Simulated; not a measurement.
System: Al3Pd, space group P-6m2 (No. 187), 4 atoms in the cell.

```
Al Pd
1.0
     2.92380    0.00000    0.00000
    -1.46190    2.53209    0.00000
     0.00000    0.00000    9.29871
Al Pd
3 1
Cartesian
  1.4619 0.8440 0.0000
  1.4619 0.8440 6.6450
  1.4619 0.8440 2.6537
  0.0000 0.0000 4.6494
```

Computed with an electronic-structure code: DFT PBE, scalar-relativistic, plane waves, PAW, no spin polarisation, 18×18×6 k mesh, 420 eV cutoff.

Predict the main features of the band structure and density of states. The path is Γ–M–K–Γ–A–L–H–A|L–M|H–K.

A metal: 3 bands cross the Fermi level along this path. At K the nearest levels lie 0.30 eV below and 0.30 eV above the Fermi level. The density of states at the Fermi level is about 1.6 per eV and cell (mean within 0.25 eV), or 0.41 per atom. By projected weight, the states within 0.3 eV of the Fermi level are Al 3p (70 %) and Al 3s (15 %).

The structure is an invented one, so it need not be a known or stable phase.

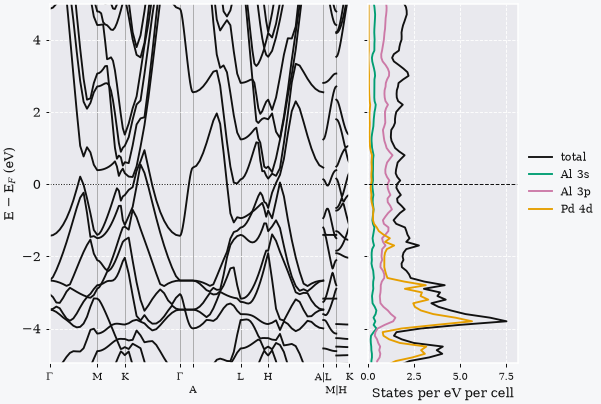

Band structure and density of states. Energies are counted from the Fermi level. The partial curves are projected on Löwdin-orthogonalised atomic shells.

Timing: the PBE single point behind this (4 atoms in its input) took 80 s of wall time on one thread of Arm Neoverse V2, with a peak memory of 0.51 GiB. The command was `dft run input.yaml --threads 1 --pin off --max-ram 2560MiB --backend cpu --events-out ev --progress --plain --runs-dir out`. The host was shared with other jobs. The program was a development build.
